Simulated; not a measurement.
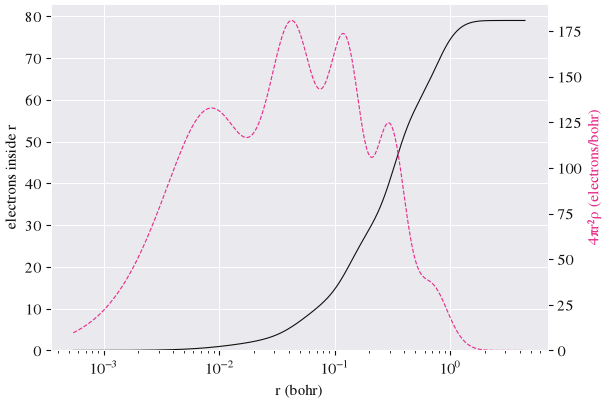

U¹³⁺ (Z = 92, 79 electrons) in the configuration [Xe] 4f14 5d10 6s1 (high spin). Computed with the in-house radial solver: scalar-relativistic Kohn-Sham, exchange-only LDA, spin-polarised, spherical densities, finite nucleus.

The plot shows the number of electrons inside radius r (solid) and the radial density 4πr²ρ (dashed).

### What does the plot show?

The count levels off at 79 electrons. Half of them lie within 0.290 bohr, 90 % within 0.853 bohr and 99 % within 1.41 bohr. The radial density has minima at 0.0173, 0.0749 and 0.209 bohr, where the count stands at 1.8, 10.9 and 30.1; these part the shells that the density resolves.

Timing: the run behind this took 12 s on one thread (processor not recorded).
